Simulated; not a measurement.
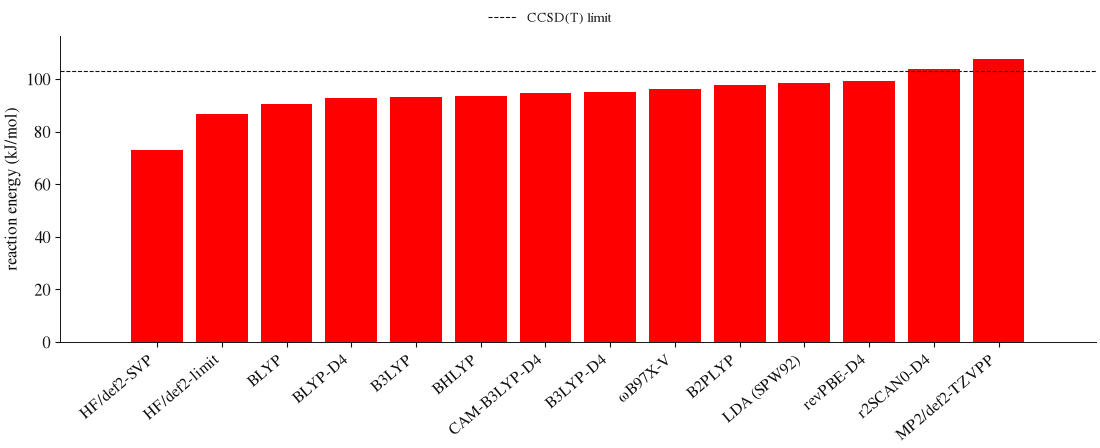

Electronic reaction energy of CH₇ClGeSi (C[SiH](Cl)[GeH3]) + GaH₂SOBr ([OH][Ga]([SH])[Br]) → CH₄BrGaOS (C[O][Ga]([SH])[Br]) + GeSiH₅Cl (Cl[SiH2][GeH3]) (SMILES in brackets) at several levels (functionals in def2-TZVPP unless a basis is named), isolated molecules at PBE0-D4 triple-zeta geometries, minima by their frequencies, no zero-point or thermal terms. The line is frozen-core CCSD(T) at the basis limit (MP2 extrapolated from triple and quadruple zeta, plus CCSD(T) less MP2 in a smaller set). B2PLYP holds a correlation term that converges slowly with the basis, so part of the distance to the limit is basis error. No dispersion term is added to BLYP, B3LYP, BHLYP and B2PLYP. The distance of HF/def2-SVP and MP2/def2-TZVPP to the limit includes basis error.

**What range do the values span, the line included?**

From 73.2 kJ/mol (HF/def2-SVP) to 107.6 kJ/mol (MP2/def2-TZVPP).

**Give the values.**

```csv
level,kJ/mol,less CCSD(T) limit
HF/def2-SVP,73.2,−30.0
HF/def2-limit,86.8,−16.3
BLYP,90.5,−12.6
BLYP-D4,92.8,−10.3
B3LYP,93.2,−10.0
BHLYP,93.6,−9.5
CAM-B3LYP-D4,94.7,−8.4
B3LYP-D4,95.1,−8.1
ωB97X-V,96.4,−6.8
B2PLYP,97.7,−5.5
LDA (SPW92),98.6,−4.6
revPBE-D4,99.4,−3.7
r2SCAN0-D4,103.9,0.7
MP2/def2-TZVPP,107.6,4.5
CCSD(T) limit,103.2,0.0
```

Known limits of this run: no scalar relativity up to krypton; outer-core shells are correlated without core-valence functions, which makes the correlated values less sure; one conformer of each flexible molecule.
